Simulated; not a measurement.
**Is CuGeW in the AlB2 type a stable metal?**

The plan: relax CuGeW in the AlB2 type, check its phonons, and, if the lattice is stable, compute its Eliashberg function and ρ(T).

Method: DFT PBEsol, scalar-relativistic, plane waves, PAW; PAW set soft_1.

The structure was built from a prototype and need not be the compound's stable phase.

### Step 1. The structure

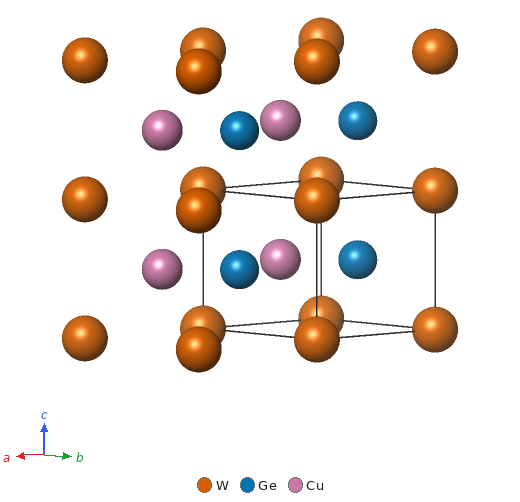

Start, viewed from a free direction; tungsten orange, germanium blue, copper pink. 2×1×2 cells are drawn. Some periodic images of atoms are drawn too.

### Step 2. Rough relaxation

The start is far from rest, so a relaxation with loose thresholds does the first part.

The input, input.yaml:

```yaml
crystal:
  lattice:
    - [3.80614, 0.0, 0.0]
    - [-1.90307, 3.29621, 0.0]
    - [0.0, 0.0, 3.99644]
  atoms:
    - { symbol: W, position: [0.0, 0.0, 0.0] }
    - { symbol: Ge, position: [0.33333333, 0.66666667, 0.5] }
    - { symbol: Cu, position: [0.66666667, 0.33333333, 0.5] }
kpoints:
  mp_grid: { grid: [6, 6, 6] }
hamiltonian:
  xc: pbesol
  pseudopotentials: { kind: paw, paw: { folder: soft_1 }, xc_functional: pbe }
scf:
  occupations: { method: gaussian, width: 0.1 }
output:
  forces: true
  stress: true
  eigenvalues: true
relax:
  adjacent_minimum: "off"
  f_tol: 0.05
  max_steps: 80
  cell: { stress_tol: 0.5 }
```

Started as:

```sh
dft run input.yaml --threads 4 --pin off --max-ram 12288MiB --backend cpu --events-out ev --progress --plain --runs-dir out
```

Numbers of over 12 decimals in the logs are rounded to 6 here.

The log of the run:

```text
The last accepted step is kept in <dir> (removed where the run ends without a failure and the disk answers)
Engine: dft, aarch64-unknown-linux-gnu
Pseudopotentials: kind: paw
Pseudopotential: W, paw, valence charge 14, recommended cutoff 420 eV (normal), soft_1/W.paw
Pseudopotential: Ge, paw, valence charge 14, recommended cutoff 420 eV (normal), soft_1/Ge.paw
Pseudopotential: Cu, paw, valence charge 19, recommended cutoff 420 eV (normal), soft_1/Cu.paw
Functional definition: PBEsol
  exchange = pbesol_x
  correlation = pbesol_c
Crystal: 3 atoms, lattice volume = 50.139 Å³
Basis set: ecut = 420 eV, 985 PW (Γ), exchange–correlation on 54×54×54 points (8 copies of the dense FFT grid, shifted against one another)
Bands: 29, of which v1, the nominal top of the filled ones, is band 24 counted from 1 (23 counted from 0)
Symmetry: 12 space group operations
Space group: P-6m2 (ITA 187), of the structure as read, at distance tolerance 3.7e-5 Å
k-points: 28 of 216 (time reversal used)
Non-local potential: W, projectors of the file, l = 0: 3, l = 1: 2, l = 2: 2, l = 3: 1
Non-local potential: Ge, projectors of the file, l = 0: 2, l = 1: 2, l = 2: 3, l = 3: 1
Non-local potential: Cu, projectors of the file, l = 0: 3, l = 1: 2, l = 2: 3, l = 3: 1
PAW form: soft (Blöchl's): semilocal exchange-correlation on the pseudo side does not see the compensation charge
PAW frozen core: W, regenerated for the run's functional, and the local potential with it (the file was generated under x = pbe(κ = 0.804, μ = 0.219515), c = pbe(β = 0.066725))
PAW frozen core: Ge, regenerated for the run's functional, and the local potential with it (the file was generated under x = pbe(κ = 0.804, μ = 0.219515), c = pbe(β = 0.066725))
PAW frozen core: Cu, regenerated for the run's functional, and the local potential with it (the file was generated under x = pbe(κ = 0.804, μ = 0.219515), c = pbe(β = 0.066725))
PAW one-centre angular grid: W, 590 points (default); XC on 64 Gauss nodes
PAW one-centre angular grid: Ge, 590 points (default); XC on 64 Gauss nodes
PAW one-centre angular grid: Cu, 590 points (default); XC on 64 Gauss nodes
Initial density: superposition of atomic densities (chi_scale 0.1, normalization cell, long waves kept (reshape's long-wave potential 0.00 eV rms))
Initial wavefunctions: pseudopotential atomic-orbital guess
Functional: x = pbesol(κ = 0.804, μ = 0.123457), c = pbesol(β = 0.046)
SCF iter   1: F=—  HF=-21098.576339 eV  |F-HF|=—  |Δ(HF+E_count)|=         —  Δρ=1.15e-1  dr2=6.72e0  ethr=3.10e-3  ⟨swp⟩=4.8  Hψ=2800  notcnv=0
preconditioner: auto → Resta (q_TF=auto, 2.699 Å⁻¹)  ε∞=5.4  [insulator: Δε(μ)=0.109 eV  Ē_g=13.980 eV  σ=0.100 eV  W_gap=0.50  n_scr=20 (ndim 8)  ℏωp=29.2 eV  f_vac=0.000  D(μ)=2.39/eV (n_scr^D=20)  ε∞_Penn≈5.4]
SCF iter   2: F=—  HF=-21097.449090 eV  |F-HF|=—  |Δ(HF+E_count)|=    1.13e0  Δρ=3.82e-2  dr2=1.40e0  ethr=3.10e-3  ⟨swp⟩=2.0  Hψ=1427  notcnv=0  defer=14
preconditioner: auto → Kerker (q_TF=auto, 2.699 Å⁻¹)  [metal: Δε(μ)=0.023 eV  Ē_g=13.818 eV  σ=0.100 eV  W_gap=0.13  n_scr=20 (ndim 8)  ℏωp=29.2 eV  f_vac=0.000  D(μ)=2.62/eV (n_scr^D=20)]
SCF iter   3: F=—  HF=-21097.197426 eV  |F-HF|=—  |Δ(HF+E_count)|=   2.52e-1  Δρ=3.64e-2  dr2=4.78e-1  ethr=2.97e-3  ⟨swp⟩=2.1  Hψ=1166  notcnv=0  defer=13
SCF iter   4: F=—  HF=-21097.103989 eV  |F-HF|=—  |Δ(HF+E_count)|=   9.34e-2  Δρ=5.02e-3  dr2=1.03e-2  ethr=1.02e-3  ⟨swp⟩=2.0  Hψ=1268  notcnv=0  defer=15
SCF iter   5: F=—  HF=-21097.107269 eV  |F-HF|=—  |Δ(HF+E_count)|=   3.28e-3  Δρ=2.01e-3  dr2=4.15e-3  ethr=2.19e-5  ⟨swp⟩=2.0  Hψ=1462  notcnv=0  defer=15
SCF iter   6: F=—  HF=-21097.106820 eV  |F-HF|=—  |Δ(HF+E_count)|=   4.49e-4  Δρ=1.01e-3  dr2=6.25e-4  ethr=8.83e-6  ⟨swp⟩=2.0  Hψ=1239  notcnv=0  defer=15
SCF iter   7: F=—  HF=-21097.106432 eV  |F-HF|=—  |Δ(HF+E_count)|=   3.88e-4  Δρ=5.51e-4  dr2=2.29e-4  ethr=1.33e-6  ⟨swp⟩=2.0  Hψ=976  notcnv=0  defer=15
SCF iter   8: F=—  HF=-21097.106380 eV  |F-HF|=—  |Δ(HF+E_count)|=   5.21e-5  Δρ=1.09e-4  dr2=4.38e-6  ethr=4.87e-7  ⟨swp⟩=2.2  Hψ=1025  notcnv=0  defer=15
SCF iter   9: F=—  HF=-21097.106385 eV  |F-HF|=—  |Δ(HF+E_count)|=   5.27e-6  Δρ=2.48e-5  dr2=4.70e-7  ethr=9.32e-9  ⟨swp⟩=2.0  Hψ=1393  notcnv=0  defer=15
SCF iter  10: F=-21097.106385 eV  HF=-21097.106385 eV  |F-HF|=3.69e-8  |Δ(HF+E_count)|=   1.21e-7  Δρ=5.87e-6  dr2=3.17e-8  ethr=2.13e-10  ⟨swp⟩=6.9  Hψ=2971  notcnv=0
SCF 1 converged in 10 iterations: F = -21097.106385 eV  dr2 = 3.17e-8
  greatest PAW one-centre occupation: 1.000 electrons in one spin orbital (limit 2), on the Cu atom at site 2 (counted from 0), in its partial waves of l = 0
relax step   1: F+E_penalty+E_count = -21097.10638498 eV  Δ(F+E_penalty+E_count) = +0.000e0 eV  max|allowed force component| = 1.542e-16 eV/Å  Δτ_max = 0.0000 Å  P = -16.835 GPa  Ω = 50.139 Å³  (10 SCF iters, dr2 threshold 1.00e-7 eV, accepted)
Crystal: 3 atoms, lattice volume = 47.025 Å³
Basis set: ecut = 420 eV, 901 PW (Γ), exchange–correlation on 54×54×54 points (8 copies of the dense FFT grid, shifted against one another)
Initial density: handed on by an earlier stage of this run
Initial wavefunctions: those handed on with the density
iter 1 solved again at ethr=1.52e-4 eV; its pass at ethr=3.10e-3 eV (dr2=7.16e-2 eV) is discarded
SCF iter   1: F=—  HF=-21097.619399 eV  |F-HF|=—  |Δ(HF+E_count)|=         —  Δρ=1.45e-2  dr2=7.23e-2  ethr=1.52e-4  ⟨swp⟩=1.0  Hψ=3877  notcnv=0
preconditioner: auto → Kerker (q_TF=auto, 2.728 Å⁻¹)  [metal: Δε(μ)=0.020 eV  Ē_g=13.826 eV  σ=0.100 eV  W_gap=0.11  n_scr=20 (ndim 8)  ℏωp=30.1 eV  f_vac=0.000  D(μ)=3.69/eV (n_scr^D=40)]
SCF iter   2: F=—  HF=-21097.610397 eV  |F-HF|=—  |Δ(HF+E_count)|=   9.00e-3  Δρ=3.12e-3  dr2=3.97e-3  ethr=1.52e-4  ⟨swp⟩=2.0  Hψ=940  notcnv=0
SCF iter   3: F=—  HF=-21097.609031 eV  |F-HF|=—  |Δ(HF+E_count)|=   1.37e-3  Δρ=2.22e-3  dr2=2.52e-3  ethr=8.45e-6  ⟨swp⟩=2.0  Hψ=1042  notcnv=0
SCF iter   4: F=—  HF=-21097.608875 eV  |F-HF|=—  |Δ(HF+E_count)|=   1.57e-4  Δρ=8.58e-4  dr2=1.78e-4  ethr=5.36e-6  ⟨swp⟩=2.0  Hψ=962  notcnv=0
SCF iter   5: F=—  HF=-21097.608996 eV  |F-HF|=—  |Δ(HF+E_count)|=   1.21e-4  Δρ=3.26e-4  dr2=2.40e-5  ethr=3.79e-7  ⟨swp⟩=2.0  Hψ=1013  notcnv=0
SCF iter   6: F=—  HF=-21097.608989 eV  |F-HF|=—  |Δ(HF+E_count)|=   6.49e-6  Δρ=5.15e-5  dr2=9.51e-7  ethr=5.10e-8  ⟨swp⟩=2.0  Hψ=1467  notcnv=0
SCF iter   7: F=—  HF=-21097.608990 eV  |F-HF|=—  |Δ(HF+E_count)|=   4.82e-7  Δρ=2.38e-5  dr2=2.39e-7  ethr=6.38e-10  ⟨swp⟩=5.0  Hψ=3253  notcnv=0
[...]
SCF iter   5: F=—  HF=-21097.997897 eV  |F-HF|=—  |Δ(HF+E_count)|=   8.44e-5  Δρ=3.19e-4  dr2=3.70e-5  ethr=4.58e-7  ⟨swp⟩=2.0  Hψ=972  notcnv=0
SCF iter   6: F=—  HF=-21097.997892 eV  |F-HF|=—  |Δ(HF+E_count)|=   5.05e-6  Δρ=4.04e-5  dr2=7.75e-7  ethr=7.88e-8  ⟨swp⟩=2.0  Hψ=1124  notcnv=0
SCF iter   7: F=-21097.997891 eV  HF=-21097.997892 eV  |F-HF|=1.85e-7  |Δ(HF+E_count)|=   8.97e-8  Δρ=1.27e-5  dr2=5.57e-8  ethr=6.38e-10  ⟨swp⟩=5.0  Hψ=3466  notcnv=0
SCF 3 converged in 7 iterations: F = -21097.997891 eV  dr2 = 5.57e-8
relax step   3: F+E_penalty+E_count = -21097.99789148 eV  Δ(F+E_penalty+E_count) = -3.889e-1 eV  max|allowed force component| = 1.480e-16 eV/Å  Δτ_max = 0.0000 Å  P = -5.222 GPa  Ω = 44.597 Å³  energy of the carried Pulay correction = +2.536e-3 eV  (7 SCF iters, dr2 threshold 3.00e-7 eV, accepted)
[... from here on, the SCF cycles and remarks between the steps are left out ...]
relax step   4: F+E_penalty+E_count = -21098.28757986 eV  Δ(F+E_penalty+E_count) = -2.897e-1 eV  max|allowed force component| = 2.591e-16 eV/Å  Δτ_max = 0.0000 Å  P = -0.299 GPa  Ω = 42.808 Å³  energy of the carried Pulay correction = +3.394e-3 eV  (8 SCF iters, dr2 threshold 3.00e-7 eV, accepted)
relax step   5: F+E_penalty+E_count = -21098.51411699 eV  Δ(F+E_penalty+E_count) = -2.265e-1 eV  max|allowed force component| = 1.110e-16 eV/Å  Δτ_max = 0.0000 Å  P = +1.709 GPa  Ω = 41.800 Å³  energy of the carried Pulay correction = +3.855e-3 eV  (8 SCF iters, dr2 threshold 3.00e-7 eV, accepted)
relax step   6: F+E_penalty+E_count = -21098.67872000 eV  Δ(F+E_penalty+E_count) = -1.646e-1 eV  max|allowed force component| = 8.635e-17 eV/Å  Δτ_max = 0.0000 Å  P = +1.942 GPa  Ω = 41.232 Å³  energy of the carried Pulay correction = +4.081e-3 eV  (8 SCF iters, dr2 threshold 3.00e-7 eV, accepted)
relax step   7: F+E_penalty+E_count = -21098.93124628 eV  Δ(F+E_penalty+E_count) = -2.525e-1 eV  max|allowed force component| = 2.467e-17 eV/Å  Δτ_max = 0.0000 Å  P = +2.558 GPa  Ω = 40.720 Å³  energy of the carried Pulay correction = +4.278e-3 eV  (6 SCF iters, dr2 threshold 3.00e-7 eV, accepted)
relax step   8: F+E_penalty+E_count = -21099.00299558 eV  Δ(F+E_penalty+E_count) = -7.175e-2 eV  max|allowed force component| = 2.621e-17 eV/Å  Δτ_max = 0.0000 Å  P = +7.047 GPa  Ω = 39.954 Å³  energy of the carried Pulay correction = +4.622e-3 eV  (7 SCF iters, dr2 threshold 3.00e-7 eV, accepted)
relax step   9: F+E_penalty+E_count = -21099.02078193 eV  Δ(F+E_penalty+E_count) = -1.779e-2 eV  max|allowed force component| = 7.864e-17 eV/Å  Δτ_max = 0.0000 Å  P = -4.432 GPa  Ω = 42.018 Å³  energy of the carried Pulay correction = +3.496e-3 eV  (6 SCF iters, dr2 threshold 3.00e-7 eV, accepted)
relax step  10: F+E_penalty+E_count = -21099.03401764 eV  Δ(F+E_penalty+E_count) = -1.324e-2 eV  max|allowed force component| = 1.234e-17 eV/Å  Δτ_max = 0.0000 Å  P = -0.010 GPa  Ω = 41.139 Å³  energy of the carried Pulay correction = +3.974e-3 eV  (6 SCF iters, dr2 threshold 3.00e-7 eV, accepted)
Basis set: ecut = 420 eV, 795 PW (Γ), exchange–correlation on 60×60×40 points (8 copies of the dense FFT grid, shifted against one another)
Initial wavefunctions: pseudopotential atomic-orbital guess (no wavefunctions were taken with the density)
iter 1 solved again at ethr=2.31e-7 eV; its pass at ethr=3.10e-3 eV (dr2=1.09e-4 eV) is discarded
SCF iter   1: F=—  HF=-21099.038437 eV  |F-HF|=—  |Δ(HF+E_count)|=         —  Δρ=3.23e-3  dr2=1.07e-4  ethr=2.31e-7  ⟨swp⟩=3.0  Hψ=4778  notcnv=0
preconditioner: auto → none  [metal: Δε(μ)=0.076 eV  Ē_g=14.610 eV  σ=0.100 eV  W_gap=0.38  n_scr=8 (ndim 8)  ℏωp=32.2 eV  f_vac=0.000  D(μ)=1.69/eV (n_scr^D=8)]
SCF iter   2: F=—  HF=-21099.039524 eV  |F-HF|=—  |Δ(HF+E_count)|=   1.09e-3  Δρ=1.68e-3  dr2=6.79e-5  ethr=2.27e-7  ⟨swp⟩=2.0  Hψ=1383  notcnv=0
SCF iter   3: F=—  HF=-21099.039865 eV  |F-HF|=—  |Δ(HF+E_count)|=   3.41e-4  Δρ=4.18e-4  dr2=2.75e-5  ethr=1.45e-7  ⟨swp⟩=2.1  Hψ=1102  notcnv=0
SCF iter   4: F=—  HF=-21099.039866 eV  |F-HF|=—  |Δ(HF+E_count)|=   1.58e-6  Δρ=2.41e-5  dr2=3.01e-8  ethr=5.86e-8  ⟨swp⟩=2.1  Hψ=1400  notcnv=0
SCF iter   5: F=—  HF=-21099.039866 eV  |F-HF|=—  |Δ(HF+E_count)|=   1.70e-7  Δρ=3.02e-6  dr2=1.12e-9  ethr=6.40e-11  ⟨swp⟩=2.1  Hψ=1461  notcnv=0
SCF iter   6: F=-21099.039866 eV  HF=-21099.039866 eV  |F-HF|=2.00e-10  |Δ(HF+E_count)|=  4.69e-10  Δρ=1.45e-6  dr2=5.86e-11  ethr=2.37e-12  ⟨swp⟩=2.0  Hψ=2662  notcnv=0
SCF 11 converged in 6 iterations: F = -21099.039866 eV  dr2 = 5.86e-11
relax step  11: F+E_penalty+E_count = -21099.03986620 eV  Δ(F+E_penalty+E_count) = -5.849e-3 eV  max|allowed force component| = 1.542e-17 eV/Å  Δτ_max = 0.0000 Å  P = +0.204 GPa  Ω = 41.139 Å³  stress off target by 3.93e-1 GPa  SCF on the basis re-selected at this cell (its energy is not comparable with the rows above)  (6 SCF iters)
basis re-selected at this cell: Δ(F+E_penalty+E_count) = -5.849e-3 eV, ΔP = +0.214 GPa vs the last step (what re-selecting the basis moved, of the pressure what is left beyond the Pulay correction that the steps carried, after the strain that the cell walked since its last selection, with what the two solves' SCF thresholds leave and, on support functions, any second-order correction that the steps lacked; it is no measure of the basis error at this ecutwfc). The dense FFT grid was sized anew with the basis: this SCF ran on 30×30×20 points, the steps before it on 27×27×27, so part of this shift can come from that change (see relax.cell in the input reference). [rest of the remark cut]
SCF converged after 6 iterations
Free energy (F): -21099.039866 eV
Harris-Foulkes:  -21099.039866 eV  (|F-HF|=2.00e-10)
Internal energy: -21099.031412 eV  (E = F + TS)
E sigma→0 (E₀):  -21099.035639 eV
Entropy (-TS):   -0.008454 eV (-2.818 meV/atom)
Fermi energy:    18.973646 eV
--- Per-component energies (eV) ---
  E_band       = -476.540488
  E_kinetic    = 781.552793
  E_local      = -7065.012104  (includes V_loc(G=0)·N_el)
  E_nonlocal   = 1087.325535
  E_hartree    = 3150.969501
  E_xc         = -407.653545
  E_vxc        = -388.096850  (∫ρ·V_xc dr)
  E_paw        = -12201.815358  (= ΣΔE_a)
  E_vpaw       = -1194.249973  (= ΣTr[D̂ρ^β])
  E_aug_tail   = 0.001163  (compensation charges beyond the density's cutoff)
  E_ewald      = -6445.745396
  E_core_change = 1.345998  (= ΣΔE_core)
  E_smearing   = -0.008454  (= −TS)
  E_closure    = -0.000000  (closes the sum)
  Σ components = -21099.039866   (vs F -21099.039866, Δ=0.00e0)
--- Forces (eV/Å), atoms counted from 1 ---
  atom   1  W      0.00000000    -0.00000000     0.00000000
  atom   2  Ge     0.00000000     0.00000000     0.00000000
  atom   3  Cu     0.00000000     0.00000000     0.00000000
  max |Σ_I F_I| component: 2.31e-17 eV/Å
--- Stress (GPa, compression-positive) ---
        0.393185       0.000000       0.000000
        0.000000       0.393185       0.000000
        0.000000       0.000000      -0.173736
  P = ⅓ Tr σ = 0.2042 GPa (2.042 kbar)
--- Band table (eV; the first three rows and the last of 28) ---
  k-point 0: bands = [... 20 lower, 15.6524, 15.6524, 18.8324, 21.2524, 21.2524, 21.4795, 21.4795, 25.1569, ... 1 higher]
  k-point 1: bands = [... 20 lower, 16.2801, 16.3511, 18.9913, 18.9913, 19.0943, 21.9320, 23.8485, 23.8485, ... 1 higher]
  k-point 2: bands = [... 20 lower, 17.3639, 17.3639, 17.7242, 17.7242, 20.0774, 21.6150, 22.6145, 22.6145, ... 1 higher]
  k-point 27: bands = [... 20 lower, 16.6481, 16.8722, 17.0616, 19.5717, 20.0703, 20.8483, 21.2399, 22.9464, ... 1 higher]
--- Relaxed structure (10 steps of the walk, 10 accepted, 1 SCFs on fresh bases) ---
  F+E_penalty+E_count = -21099.03986620 eV   max|allowed force component| = 1.542e-17 eV/Å   (the final SCF, on the basis selected at the relaxed cell)
  cell:  # Å, volume = 41.1392 Å³
    - [4.197818, 0, 0.0]
    - [-2.098909, 3.635417, 0.0]
    - [0.0, 0.0, 2.695738]
  atoms:
    - { symbol: W, position: [0, 0, 0.0] }
    - { symbol: Ge, position: [0.333333, 0.666667, 0.500000] }
    - { symbol: Cu, position: [0.666667, 0.333333, 0.500000] }
```

Elapsed: 14 s, on 4 threads of Arm Neoverse V2, shared host; peak memory 0.41 GiB; 48 s of CPU time.

Relaxation path:

| step | energy less that of the first step (eV) | largest force component (eV/Å) | pressure (GPa) | volume (Å³) |
| --- | --- | --- | --- | --- |
| 1 | 0.0000 | 0.0000 | -16.83 | 50.14 |
| 2 | -0.5026 | 0.0000 | -11.03 | 47.02 |
| 3 | -0.8915 | 0.0000 | -5.22 | 44.60 |
| 4 | -1.1812 | 0.0000 | -0.30 | 42.81 |
| 5 | -1.4077 | 0.0000 | 1.71 | 41.80 |
| 6 | -1.5723 | 0.0000 | 1.94 | 41.23 |
| 7 | -1.8249 | 0.0000 | 2.56 | 40.72 |
| 8 | -1.8966 | 0.0000 | 7.05 | 39.95 |
| 9 | -1.9144 | 0.0000 | -4.43 | 42.02 |
| 10 | -1.9276 | 0.0000 | -0.01 | 41.14 |
| 11* | -1.9335 | 0.0000 | 0.20 | 41.14 |

Relaxation steps marked * repeat the geometry before them on a plane-wave basis chosen anew for their cell, so energy and pressure can jump there.

The run keeps the 12 symmetry operations that it works with, so distortions that break them were not tested.

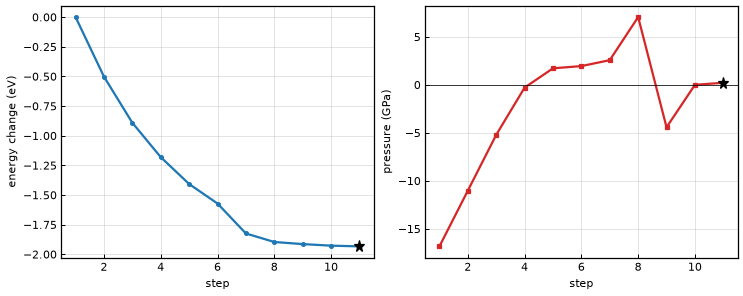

Energy and pressure along the relaxation. Stars mark steps on a basis chosen anew.

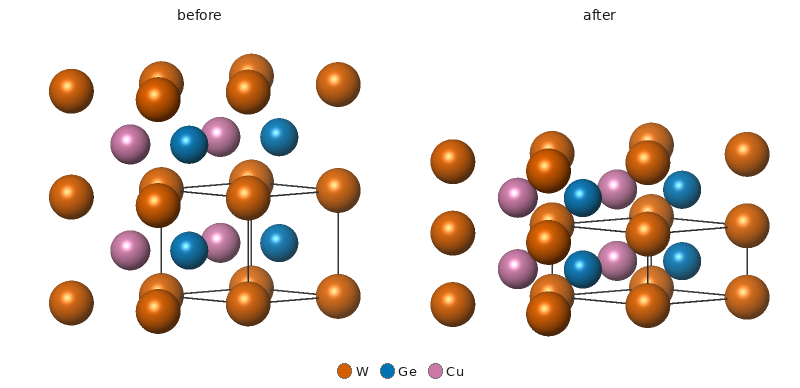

Before and after, at one scale.

| cell as run | before | after | change |
| --- | --- | --- | --- |
| a (Å) | 3.806 | 4.198 | +10.3 % |
| b (Å) | 3.806 | 4.198 | +10.3 % |
| c (Å) | 3.996 | 2.696 | -32.5 % |
| volume (Å³/atom) | 16.71 | 13.71 | -17.9 % |

Final coordinates:

```xyz
3
Lattice="4.1978 0.0000 0.0000 -2.0989 3.6354 0.0000 0.0000 0.0000 2.6957" Properties=species:S:1:pos:R:3 pbc="T T T"
W     0.0000    0.0000    0.0000
Ge    0.0000    2.4236    1.3479
Cu    2.0989    1.2118    1.3479
```

Numbers from this step:

```
pressure          : 0.2042 GPa
volume per atom   : 13.71 Å³/atom
metallic on mesh  : yes
gap on the k-mesh : 0 eV
```

The largest force is now zero by symmetry and the largest stress component 0.39 GPa.

### Step 3. Relaxation

The structure is brought to rest under this functional.

input.yaml, the sections that differ from step 2:

```yaml
crystal:
  lattice:
    - [4.1978179087, 0.0, 0.0]
    - [-2.0989089544, 3.6354169494, 0.0]
    - [0.0, 0.0, 2.6957380251]
  atoms:
    - { symbol: W, position: [0.0, 0.0, 0.0] }
    - { symbol: Ge, position: [0.3333333333, 0.6666666667, 0.5] }
    - { symbol: Cu, position: [0.6666666667, 0.3333333333, 0.5] }
kpoints:
  mp_grid: { grid: [9, 9, 12] }
relax:
  adjacent_minimum: "off"
  f_tol: 0.005
  max_steps: 80
  cell: { stress_tol: 0.05 }
# hamiltonian, scf, output: as in step 2
```

The log of the run:

```text
[the first part of the log is left out]
  E_paw        = -12201.868286  (= ΣΔE_a)
  E_vpaw       = -1194.332817  (= ΣTr[D̂ρ^β])
  E_aug_tail   = 0.001175  (compensation charges beyond the density's cutoff)
  E_ewald      = -6443.494173
  E_core_change = 1.345998  (= ΣΔE_core)
  E_smearing   = -0.007562  (= −TS)
  E_closure    = 0.000000  (closes the sum)
  Σ components = -21099.025543   (vs F -21099.025543, Δ=0.00e0)
[...]
--- Stress (GPa, compression-positive) ---
        0.005159      -0.000000       0.000000
       -0.000000       0.005159       0.000000
        0.000000       0.000000      -0.022135
  P = ⅓ Tr σ = -0.0039 GPa (-0.039 kbar)
--- Band table (eV; the first three rows and the last of 84) ---
[...]
--- Relaxed structure (3 steps of the walk, 3 accepted, 1 SCFs on fresh bases) ---
[...]
cell:  # Å, volume = 41.1840 Å³
    - [4.200187, 2.8883787052585306e-11, 0]
    - [-2.100093, 3.637469, 0]
    - [0, 0, 2.695633]
  atoms:
    - { symbol: W, position: [0, 0, 0] }
    - { symbol: Ge, position: [0.333333, 0.666667, 0.500000] }
    - { symbol: Cu, position: [0.666667, 0.333333, 0.500000] }
```

The job ended after 10 s (4 threads; peak memory 0.47 GiB; 38 s of CPU time).

Little changed from the start: no atom moved by 0.005 Å and no cell edge by 0.1 %.

Numbers from this step:

```
pressure        : -0.003939 GPa
volume per atom : 13.73 Å³/atom
```

The largest force is now zero by symmetry and the largest stress component 0.022 GPa.

(Continued in part 2 of 3.)

[Logs are printed without paths, hosts, clocks, repeated set-up lines and the standing remarks that a program may print on its own settings, such as how far it seeks lower states.]

[Hosts, paths, dates, database ids (printed as entryN), source tags and the programs' standing remarks are cut or masked in the printed files.]
